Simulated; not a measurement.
# Collinear magnetic orders of 1 ML Co on Nb(110), 3 substrate layers

Wanted: the moments of 1 ML Co on Nb(110), 3 substrate layers and the energy of each order that was tried.

Main program and level: unnamed code; PBE; plane-wave spin-polarised DFT, collinear, PAW, self-consistent single point; PAW set soft_1.

## 1. The starting structure

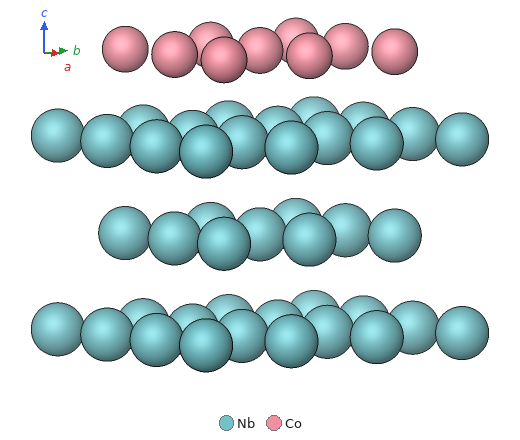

The starting structure, seen from the side, with the c axis up (niobium teal, cobalt pink). 3×3×1 cells are drawn. Some periodic images of atoms are drawn too.

The cell holds 4 atoms: 3 Nb and 1 Co. Cell: a = 2.882 Å, b = 2.882 Å, c = 20.821 Å, α = 90.0°, β = 90.0°, γ = 109.5°. pseudomorphic film on a typed substrate lattice, hard-sphere layer spacings, unrelaxed, 14 A of vacuum. Vacuum lies along c.

As a file:

```cif
data_structure
_symmetry_space_group_name_H-M 'P 1'
_symmetry_Int_Tables_number 1
_cell_length_a 2.8820
_cell_length_b 2.8820
_cell_length_c 20.8213
_cell_angle_alpha 90.000
_cell_angle_beta 90.000
_cell_angle_gamma 109.471
_cell_volume 163.05
loop_
_atom_site_label
_atom_site_type_symbol
_atom_site_fract_x
_atom_site_fract_y
_atom_site_fract_z
_atom_site_occupancy
Nb1 Nb 0.00000 0.00000 0.33620 1
Nb2 Nb 0.50000 0.50000 0.44921 1
Nb3 Nb 0.00000 0.00000 0.56223 1
Co4 Co 0.50000 0.50000 0.66380 1
```

## 2. Order 1, typed as ferro +

A self-consistent run from these starting moments shows which magnetic state they lead to.

All moments start parallel, the simplest order.

The input, input.yaml:

```yaml
crystal:
  lattice:
    - [1.66395, -2.353181, 0.0]
    - [1.66395, 2.353181, 0.0]
    - [0.0, 0.0, 20.821279]
  atoms:
    - { symbol: Nb, position: [0.0, 0.0, 0.336195] }
    - { symbol: Nb, position: [0.5, 0.5, 0.449213] }
    - { symbol: Nb, position: [0.0, 0.0, 0.562231] }
    - { symbol: Co, position: [0.5, 0.5, 0.663805], spin: 2.0 }
magnetization:
  spin_polarized: true
kpoints:
  mp_grid: { grid: [16, 16, 1] }
hamiltonian:
  xc: pbe
  pseudopotentials: { kind: paw, paw: { folder: soft_1 } }
scf:
  occupations: { method: fermi_dirac, width: 0.15 }
  lower_state_search: "off"
checkpoint:
  write: ground.run
  compress: false
  write_wavefunctions: false
  write_every: 100000
output:
  write_density: true
  write_potential: true
  elf: true
  volumetric_format: npy
```

Launch:

```bash
$ dft run input.yaml --threads 4 --pin off --max-ram 8192MiB --backend cpu --events-out ev --progress --plain --runs-dir out
```

Numbers of over 12 decimals in the logs are rounded to 6 here.

The program printed:

```text
band count auto-derived: 36 (N_el = 56.0; filled up to band 28; 35 by the electrons, moments and atoms)
Engine: dft, x86_64-unknown-linux-gnu
Pseudopotentials: kind: paw
Pseudopotential: Nb, paw, valence charge 13, recommended cutoff 420 eV (normal), soft_1/Nb.paw
Pseudopotential: Co, paw, valence charge 17, recommended cutoff 420 eV (normal), soft_1/Co.paw
Functional definition: PBE
  parameter kappa = 0.804
  parameter beta = 0.066725
  exchange = pbe_x(kappa = kappa, mu = beta*pi^2/3)
  correlation = pbe_c(beta = beta)
Crystal: 4 atoms, lattice volume = 163.055 Å³
Basis set: ecut = 420 eV, 3191 PW (Γ)
Bands: 36, of which v1, the nominal top of the filled ones, is band 28 counted from 1 (27 counted from 0)
Symmetry: 4 space group operations
Space group: Cmm2 (ITA 35), of the structure as read, at distance tolerance 5.5e-5 Å
Magnetic group: BNS 35.165 (UNI 263), of the structure as read, at distance tolerance 5.5e-5 Å
k-points: 73 of 256
Non-local potential: Nb, projectors of the file, l = 0: 3, l = 1: 2, l = 2: 2, l = 3: 1
Non-local potential: Co, projectors of the file, l = 0: 3, l = 1: 2, l = 2: 3, l = 3: 1
PAW form: soft (Blöchl's): semilocal exchange-correlation on the pseudo side does not see the compensation charge
PAW one-centre angular grid: Nb, 590 points (default); XC on 64 Gauss nodes
PAW one-centre angular grid: Co, 590 points (default); XC on 64 Gauss nodes
Initial density: superposition of atomic densities (neutral atoms: chi_scale 0, normalization atom)
Starting moments: Σ|m| = 2 μB on 1 of 4 sites
Initial wavefunctions: pseudopotential atomic-orbital guess
Functional: x = pbe(κ = 0.804, μ = 0.219515), c = pbe(β = 0.066725)
SCF iter   1: F=—  HF=-18785.477329 eV  |F-HF|=—  |Δ(HF+E_count)|=         —  Δρ=1.30e-1 (↑3.74e-2 ↓1.30e-1)  dr2=1.29e2  dr2_m=4.17e0  M=0.322 μB ∫|m|=0.480 μB  β_m=0.30  ethr=3.10e-3  ⟨swp⟩=7.4  Hψ=23150  notcnv=0
preconditioner: auto → LDOS  [metal: Δε(μ)=0.007 eV  Ē_g=4.564 eV  σ=0.150 eV  W_gap=0.01  n_scr=14 (ndim 8)  ℏωp=14.2 eV  f_vac=0.486  D(μ)=3.80/eV (n_scr^D=12)]
spin=Collinear: LDOS preconditioning applied to the charge; magnetization (m = ρ↑ − ρ↓) channel mixes plain (no charge-response kernel on spin).
SCF iter   2: F=—  HF=-18781.682435 eV  |F-HF|=—  |Δ(HF+E_count)|=    3.79e0  Δρ=3.02e-2 (↑1.90e-2 ↓3.02e-2)  dr2=1.80e1  dr2_m=1.75e-1  M=0.985 μB ∫|m|=1.208 μB  β_m=0.30  ethr=3.10e-3  ⟨swp⟩=3.1  Hψ=12305  notcnv=0
SCF iter   3: F=—  HF=-18780.856825 eV  |F-HF|=—  |Δ(HF+E_count)|=   8.26e-1  Δρ=1.67e-2 (↑1.02e-2 ↓1.67e-2)  dr2=1.00e0  dr2_m=1.06e-1  M=1.381 μB ∫|m|=1.635 μB  β_m=1.00  ethr=3.10e-3  ⟨swp⟩=2.5  Hψ=8712  notcnv=0
SCF iter   4: F=—  HF=-18780.788640 eV  |F-HF|=—  |Δ(HF+E_count)|=   6.82e-2  Δρ=7.50e-3 (↑7.50e-3 ↓7.33e-3)  dr2=3.66e-1  dr2_m=8.19e-4  M=1.324 μB ∫|m|=1.682 μB  β_m=0.30  ethr=1.79e-3  ⟨swp⟩=2.1  Hψ=7103  notcnv=0
SCF iter   5: F=—  HF=-18780.797672 eV  |F-HF|=—  |Δ(HF+E_count)|=   9.03e-3  Δρ=1.36e-2 (↑2.79e-3 ↓1.36e-2)  dr2=1.09e0  dr2_m=7.81e-2  M=1.502 μB ∫|m|=1.883 μB  β_m=1.00  ethr=6.54e-4  ⟨swp⟩=2.2  Hψ=8683  notcnv=0
SCF iter   6: F=—  HF=-18780.778213 eV  |F-HF|=—  |Δ(HF+E_count)|=   1.95e-2  Δρ=2.13e-3 (↑2.13e-3 ↓1.63e-3)  dr2=3.28e-2  dr2_m=2.84e-3  M=1.438 μB ∫|m|=1.863 μB  β_m=0.30  ethr=6.54e-4  ⟨swp⟩=1.0  Hψ=5413  notcnv=0
SCF iter   7: F=—  HF=-18780.805709 eV  |F-HF|=—  |Δ(HF+E_count)|=   2.75e-2  Δρ=1.65e-3 (↑1.39e-3 ↓1.65e-3)  dr2=3.53e-2  dr2_m=2.43e-4  M=1.458 μB ∫|m|=1.894 μB  β_m=1.00  ethr=5.85e-5  ⟨swp⟩=2.0  Hψ=7071  notcnv=0
SCF iter   8: F=—  HF=-18780.818801 eV  |F-HF|=—  |Δ(HF+E_count)|=   1.31e-2  Δρ=3.92e-4 (↑3.04e-4 ↓3.92e-4)  dr2=1.03e-3  dr2_m=4.70e-5  M=1.444 μB ∫|m|=1.898 μB  β_m=0.30  ethr=5.85e-5  ⟨swp⟩=1.0  Hψ=5285  notcnv=0
SCF iter   9: F=—  HF=-18780.826509 eV  |F-HF|=—  |Δ(HF+E_count)|=   7.71e-3  Δρ=7.37e-4 (↑2.90e-4 ↓7.37e-4)  dr2=1.28e-3  dr2_m=3.75e-4  M=1.453 μB ∫|m|=1.913 μB  β_m=1.00  ethr=1.84e-6  ⟨swp⟩=2.0  Hψ=9950  notcnv=0
SCF iter  10: F=—  HF=-18780.829790 eV  |F-HF|=—  |Δ(HF+E_count)|=   3.28e-3  Δρ=1.20e-3 (↑1.82e-4 ↓1.20e-3)  dr2=6.37e-3  dr2_m=6.73e-4  M=1.464 μB ∫|m|=1.934 μB  β_m=1.00  ethr=1.84e-6  ⟨swp⟩=1.9  Hψ=6068  notcnv=0
[...]
spin-set hold released at iteration 16 (site moments' squared step at or under half its running peak, from the soft ceiling on): the magnetisation degrees of freedom join the quasi-Newton model from the next iteration; the mixer history was flushed
[...]
SCF iter  18: F=—  HF=-18780.835167 eV  |F-HF|=—  |Δ(HF+E_count)|=   1.16e-3  Δρ=1.36e-3 (↑1.36e-3 ↓2.91e-4)  dr2=5.39e-3  dr2_m=5.21e-4  M=1.514 μB ∫|m|=2.022 μB  β_m=0.67  ethr=1.84e-6  ⟨swp⟩=2.0  Hψ=9740  notcnv=0
SCF iter  19: F=—  HF=-18780.836168 eV  |F-HF|=—  |Δ(HF+E_count)|=   1.00e-3  Δρ=2.68e-3 (↑2.49e-4 ↓2.68e-3)  dr2=1.49e-2  dr2_m=2.79e-3  M=1.480 μB ∫|m|=1.985 μB  β_m=0.31  ethr=1.84e-6  ⟨swp⟩=2.0  Hψ=9861  notcnv=0  recentre
SCF iter  20: F=—  HF=-18780.835711 eV  |F-HF|=—  |Δ(HF+E_count)|=   4.57e-4  Δρ=6.93e-4 (↑6.93e-4 ↓2.29e-4)  dr2=3.92e-4  dr2_m=2.60e-4  M=1.499 μB ∫|m|=2.004 μB  β_m=0.61  ethr=1.84e-6  ⟨swp⟩=2.0  Hψ=9594  notcnv=0
SCF iter  21: F=—  HF=-18780.836210 eV  |F-HF|=—  |Δ(HF+E_count)|=   4.99e-4  Δρ=9.59e-5 (↑6.59e-5 ↓9.59e-5)  dr2=1.48e-5  dr2_m=9.43e-6  M=1.487 μB ∫|m|=1.986 μB  β_m=0.59  ethr=7.00e-7  ⟨swp⟩=2.3  Hψ=8377  notcnv=0
SCF iter  22: F=—  HF=-18780.836218 eV  |F-HF|=—  |Δ(HF+E_count)|=   8.11e-6  Δρ=2.78e-5 (↑6.14e-6 ↓2.78e-5)  dr2=3.03e-6  dr2_m=3.82e-7  M=1.487 μB ∫|m|=1.985 μB  β_m=0.79  ethr=2.65e-8  ⟨swp⟩=2.0  Hψ=7484  notcnv=0
SCF iter  23: F=—  HF=-18780.836219 eV  |F-HF|=—  |Δ(HF+E_count)|=   3.69e-7  Δρ=8.63e-6 (↑3.21e-6 ↓8.63e-6)  dr2=2.34e-7  dr2_m=2.25e-8  M=1.487 μB ∫|m|=1.985 μB  β_m=0.89  ethr=5.41e-9  ⟨swp⟩=1.4  Hψ=5424  notcnv=0
SCF iter  24: F=—  HF=-18780.836219 eV  |F-HF|=—  |Δ(HF+E_count)|=   7.33e-8  Δρ=7.39e-6 (↑3.00e-6 ↓7.39e-6)  dr2=4.13e-7  dr2_m=8.68e-9  M=1.487 μB ∫|m|=1.985 μB  β_m=0.89  ethr=1.79e-10  ⟨swp⟩=5.2  Hψ=16272  notcnv=0
iter 25 met the thresholds in force, and the SCF goes on: an eigenvalue changes by 2.78 meV, over its tolerance of 0.50 meV (output.eigenvalues, Limitations)
SCF iter  25: F=-18780.836219 eV  HF=-18780.836219 eV  |F-HF|=9.01e-8  |Δ(HF+E_count)|=   1.59e-9  Δρ=4.35e-6 (↑2.04e-6 ↓4.35e-6)  dr2=9.48e-8  dr2_m=2.26e-9  M=1.487 μB ∫|m|=1.985 μB  β_m=0.83  ethr=1.79e-10  ⟨swp⟩=1.0  Hψ=11136  notcnv=0
SCF iter  26: F=-18780.836219 eV  HF=-18780.836219 eV  |F-HF|=2.15e-10  |Δ(HF+E_count)|=  8.00e-11  Δρ=3.95e-7 (↑2.00e-7 ↓3.95e-7)  dr2=7.83e-10  dr2_m=7.99e-11  M=1.487 μB ∫|m|=1.985 μB  ethr=1.69e-10  ⟨swp⟩=1.0  Hψ=11184  notcnv=0
SCF 1 converged in 26 iterations: F = -18780.836219 eV  dr2 = 7.83e-10
  greatest PAW one-centre occupation: 1.002 electrons in one spin orbital (limit 2), on the Co atom at site 3 (counted from 0), in its partial waves of l = 1
WARN: The output density's exchange-correlation potential varies sharply where the density is thin. Do not read a vacuum level from v_tot or v_xc, or from such a field of the output density. On a cell that repeats whose density bears no net charge and no dipole along the vacuum's axis use v_es (v_loc + v_h of the components); under efield.dipole_correction with no amplitude use v_es + v_field, which holds any externa [...]
SCF converged after 26 iterations
an eigenvalue changed by more than its tolerance at an iteration that met the thresholds in force, so the SCF went on 1 time: the last check found none over its tolerance
Magnetization: 1.4870 μB (28.7435 up, 27.2565 down)
Absolute magnetization: 1.9867 μB (∫|ρ↑−ρ↓|, with the PAW one-centre terms)
Spin contamination: 0.3444 ħ² per cell (⟨S²⟩ above its minimum at these occupations)
Per-site moments (μB) at R_I (Å): [(-0.00838534, 1.188843), (-0.00664881, 1.188843), (-0.054597, 1.110042), (1.688504, 1.110042)]
Free energy (F): -18780.836219 eV
Harris-Foulkes:  -18780.836219 eV  (|F-HF|=2.15e-10)
Internal energy: -18780.423444 eV  (E = F + TS)
E sigma→0 (E₀):  -18780.629831 eV
Entropy (-TS):   -0.412775 eV (-103.194 meV/atom)
Fermi energy:    4.787150 eV
--- Per-component energies (eV) ---
  E_band       = -1189.824706
  E_kinetic    = 1400.418512
  E_local      = -45342.148771  (includes V_loc(G=0)·N_el)
  E_nonlocal   = 724.099005
  E_hartree    = 21826.844782
  E_xc         = -582.659043
  E_vxc        = -711.443379  (∫ρ·V_xc dr)
  E_paw        = -10821.954136  (= ΣΔE_a)
  E_vpaw       = -914.440943  (= ΣTr[D̂ρ^β])
  E_aug_tail   = 0.000109  (compensation charges beyond the density's cutoff)
  E_ewald      = 14014.976098
  E_smearing   = -0.412775  (= −TS)
  E_closure    = -0.000000  (closes the sum)
  Σ components = -18780.836219   (vs F -18780.836219, Δ=0.00e0)
--- Band table (eV; the first three rows and the last of 146) ---
  k-point 0 ↑: bands = [... 24 lower, 3.1866, 3.3090, 3.8763, 4.3830, 4.6633, 4.9625, 5.4103, 5.7095, ... 4 higher]
  k-point 1 ↑: bands = [... 24 lower, 3.1571, 3.3443, 3.9007, 4.3514, 4.6758, 4.9450, 5.2967, 5.7718, ... 4 higher]
  k-point 2 ↑: bands = [... 24 lower, 3.1390, 3.4201, 3.9624, 4.2318, 4.6008, 4.8704, 5.2564, 5.5559, ... 4 higher]
  k-point 72 ↓: bands = [... 24 lower, 4.2007, 5.0180, 5.3902, 5.4640, 5.8876, 6.5995, 7.1193, 7.1228, ... 4 higher]
```

It took 27 s on 4 threads of AMD EPYC 9R14 (Zen 4), shared host; peak memory 1.1 GiB.

Site moment by atom:

```
atom  site moment (μB)
 Nb1             -0.01
 Nb2             -0.01
 Nb3             -0.05
 Co4              1.69
```

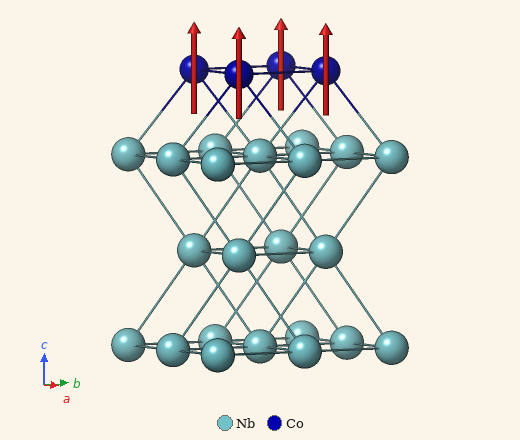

Site moment as arrows, the longest 1.69 μB. Up and down stand for the sign. Arrows give size and sign along the axis of quantisation, drawn up and down the page. 2×2×1 cells are drawn. Some periodic images of atoms are drawn too.

The run ends ferromagnetic, with moments up to 1.69 μB.

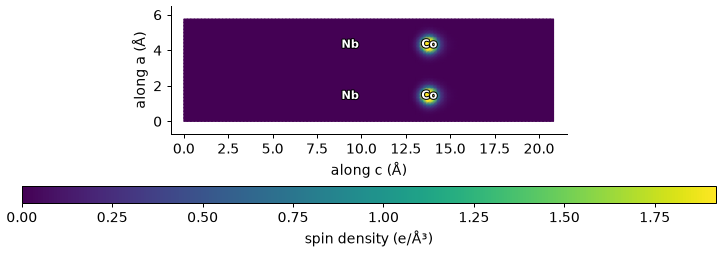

Spin density in the ca plane at fractional y = 0.500, with atoms of Nb and Co within 0.2 Å of it.

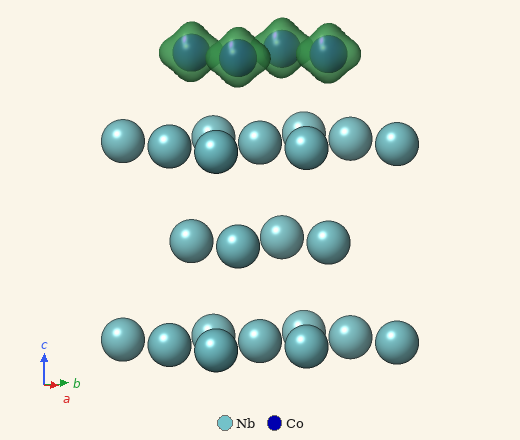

Surface of spin density = 0.25 e/Å³, which holds about 70 % of the integral of its size. 2×2×1 cells are drawn.

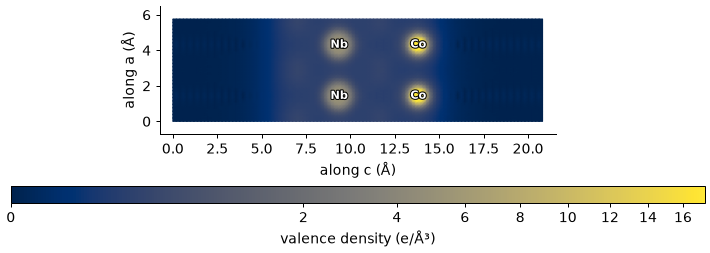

Valence density in the ca plane at fractional y = 0.500, with atoms of Nb and Co within 0.2 Å of it. It is the smooth field of the valence electrons, not physical close to the nuclei. The colour scale is stretched toward low values.

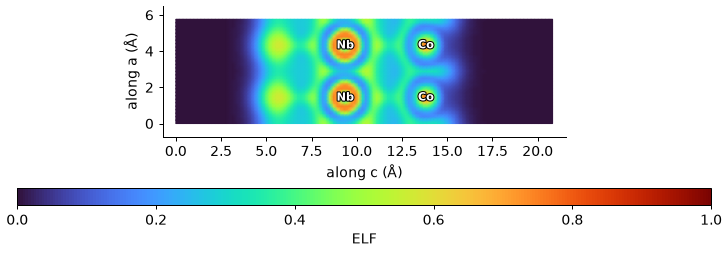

ELF in the ca plane at fractional y = 0.500, with atoms of Nb and Co within 0.2 Å of it. It is the smooth field of the valence electrons, not physical close to the nuclei.

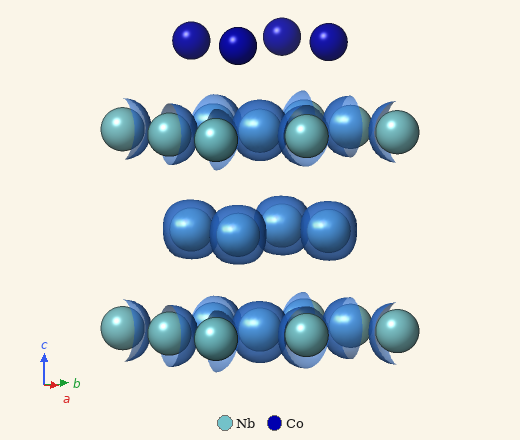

Surface of ELF = 0.7. 2×2×1 cells are drawn.

## 3. Order 2, typed as antiferro q=(1/2,1/2,0) +−

Wavevectors q are in fractions of the reciprocal vectors of the first cell as typed.

Now an order with opposed moments, at the same cutoff and smearing.

This order needs a doubled cell of 8 atoms.

input.yaml, the sections that differ from step 2:

```yaml
crystal:
  lattice:
    - [3.3279, -4.706362, 0.0]
    - [3.3279, 0.0, 0.0]
    - [0.0, 0.0, 20.821279]
  atoms:
    - { symbol: Nb, position: [0.0, 0.0, 0.336195] }
    - { symbol: Nb, position: [0.5, 0.0, 0.336195] }
    - { symbol: Nb, position: [0.0, 0.5, 0.449213] }
    - { symbol: Nb, position: [0.5, 0.5, 0.449213] }
    - { symbol: Nb, position: [0.0, 0.0, 0.562231] }
    - { symbol: Nb, position: [0.5, 0.0, 0.562231] }
    - { symbol: Co, position: [0.0, 0.5, 0.663805], spin: 2.0 }
    - { symbol: Co, position: [0.5, 0.5, 0.663805], spin: -2.0 }
kpoints:
  mp_grid: { grid: [8, 16, 1] }
# magnetization, hamiltonian, scf, checkpoint: as in step 2
# output: removed
```

The program printed:

```text
[...]
Crystal: 8 atoms, lattice volume = 326.109 Å³
Basis set: ecut = 420 eV, 6417 PW (Γ)
Bands: 72, of which v1, the nominal top of the filled ones, is band 56 counted from 1 (55 counted from 0)
Symmetry: 4 space group operations
[...]
k-points: 41 of 128
[...]
Starting moments: Σ|m| = 4 μB on 2 of 8 sites
Starting magnetic order: antiferromagnet; a translation exchanges its spin sublattices: spin-degenerate at every k-point
[...]
SCF iter   1: F=—  HF=-37571.011040 eV  |F-HF|=—  |Δ(HF+E_count)|=         —  Δρ=9.49e-2 (↑9.49e-2 ↓9.49e-2)  dr2=2.59e2  dr2_m=8.03e0  M=0.000 μB ∫|m|=0.975 μB  β_m=0.30  ethr=3.10e-3  ⟨swp⟩=8.1  Hψ=13081  notcnv=0
[...]
SCF iter   7: F=—  HF=-37561.442565 eV  |F-HF|=—  |Δ(HF+E_count)|=   4.26e-2  Δρ=2.50e-3 (↑2.50e-3 ↓2.50e-3)  dr2=5.67e-2  dr2_m=1.19e-2  M=0.000 μB ∫|m|=3.640 μB  β_m=0.30  ethr=7.60e-4  ⟨swp⟩=1.1  Hψ=3131  notcnv=0
[...]
spin-set hold released at iteration 7 (site moments contracting): the magnetisation degrees of freedom join the quasi-Newton model from the next iteration; the mixer history was flushed
SCF iter   8: F=—  HF=-37561.461619 eV  |F-HF|=—  |Δ(HF+E_count)|=   1.91e-2  Δρ=1.58e-3 (↑1.58e-3 ↓1.58e-3)  dr2=3.22e-2  dr2_m=5.02e-3  M=0.000 μB ∫|m|=3.652 μB  β_m=0.64  ethr=5.06e-5  ⟨swp⟩=2.0  Hψ=4045  notcnv=0
[...]
SCF iter  20: F=-37561.489826 eV  HF=-37561.489826 eV  |F-HF|=7.31e-8  |Δ(HF+E_count)|=   2.24e-8  Δρ=2.51e-6 (↑2.51e-6 ↓2.51e-6)  dr2=9.07e-8  dr2_m=3.40e-9  M=0.000 μB ∫|m|=3.751 μB  ethr=8.93e-11  ⟨swp⟩=1.3  Hψ=6219  notcnv=0
SCF 1 converged in 20 iterations: F = -37561.489826 eV  dr2 = 9.07e-8
[...]
SCF converged after 20 iterations
Magnetization: 0.0000 μB (56.0000 up, 56.0000 down)
Absolute magnetization: 3.7536 μB (∫|ρ↑−ρ↓|, with the PAW one-centre terms)
[...]
Per-site moments (μB) at R_I (Å): [(0.022748, 1.188843), (-0.022748, 1.188843), (0.001021, 1.188843), (-0.001021, 1.188843), (-0.116438, 1.110042), (0.116438, 1.110042), (1.556326, 1.110042), (-1.556326, 1.110042)]
Free energy (F): -37561.489826 eV
[...]
Internal energy: -37560.565159 eV  (E = F + TS)
E sigma→0 (E₀):  -37561.027493 eV
Entropy (-TS):   -0.924667 eV (-115.583 meV/atom)
Fermi energy:    4.766781 eV
[...]
```

Run time: 18 s. Hardware: 4 threads; peak memory 1.5 GiB; 71 s of CPU time.

[end of part 1 of 2]

[Logs and program files are shortened in this print: banners, set-up blocks, solver, clock and traceback lines can be left out without a mark of their own.]

[Logs are printed without paths, hosts, clocks, repeated set-up lines and the standing remarks that a program may print on its own settings, such as how far it seeks lower states.]

[Hosts, paths, dates, database ids (printed as entryN), source tags and the programs' standing remarks are cut or masked in the printed files.]

[Where a cell is said to come from a database of computed structures, the database is the Materials Project.]
